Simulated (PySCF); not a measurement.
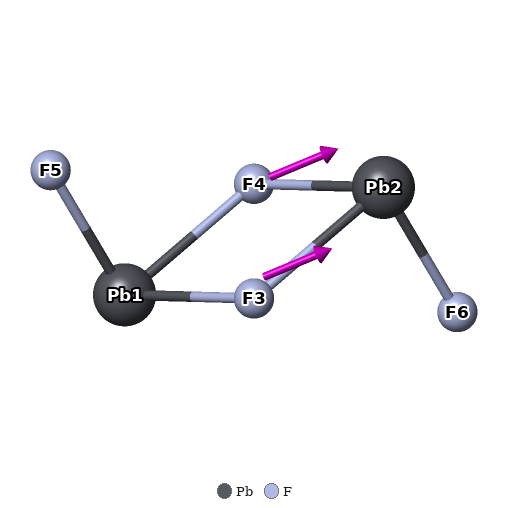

The arrows show one normal mode. Harmonic vibrations computed with RKS-based PBE0, Pb def2-SVP with ECP60, F def2-SVP; scalar-relativistic core potentials; density fitting (PySCF 2.14.0) at a stationary point of the same level.

**Describe the motion.**

Mostly out-of-phase stretching of 4 Pb–F bonds.

**At what wavenumber does it lie?**

405 cm⁻¹, symmetry bu in C2h, infrared intensity 314 km/mol; it is mode 10 of 12 counted from the lowest.

The run warned: a mode under 25 cm-1 is near the numerical noise.

Its softest mode lies under 30 cm⁻¹, so another, bent or twisted shape can't be ruled out.

Time and hardware: the PySCF run behind this (6 atoms in its input) took 2.7 min (wall time) on 2 threads of Arm Neoverse N1. The host was shared with other jobs, which can slow a run.
